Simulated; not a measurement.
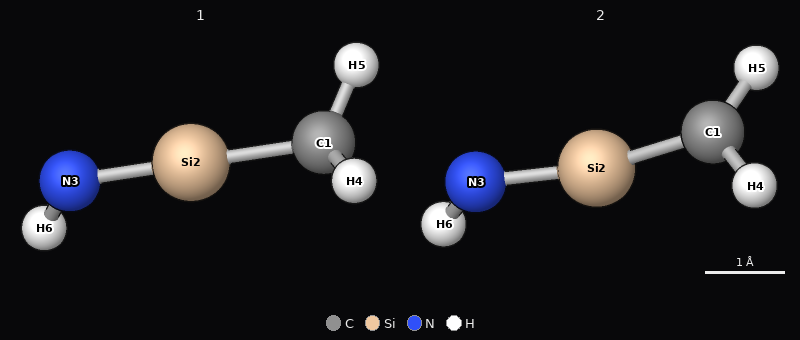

Two geometries of CH₃NSi, drawn at one scale. One is the start of a relaxation, the other its converged end. A ball-and-stick model, seen at a tilt.

Method: RKS PBE0-D4/def2-TZVP. Set-up: force threshold 0.005 eV/Å; at most 200 steps.

> Which geometry has the lower energy?

Structure 2 is the relaxed one. After 11 accepted moves (15 points after the start) the energy has fallen by 15.1 kJ/mol. Largest force component: 1.4 eV/Å at the start, 0.0013 eV/Å at the end. The line search rejected the trial steps at points 1, 6, 9, 14 of the run, counted from 0. The atom that moves furthest after the best rigid fit is C1 (0.27 Å). By element the largest moves are C 0.27 Å, Si 0.13 Å, H 0.10 Å, N 0.08 Å. Among the contacts that change: C1–Si2 1.756 → 1.688 Å, Si2–N3 1.607 → 1.576 Å. Bond angles that change, for instance: C1–Si2–N3 179.5° → 163.3°, H4–C1–H5 113.3° → 118.2°, Si2–C1–H4 117.6° → 119.7°.

The PBE0-D4/def2-TZVP relaxation behind this (6 atoms in its input) took 24 s of wall time on 2 threads of Arm Neoverse V2. The command was `dft run in.yaml --threads 2 --pin off --events-out ev --progress --plain --max-ram 4352MiB`. The host was shared, and the program was a development build.
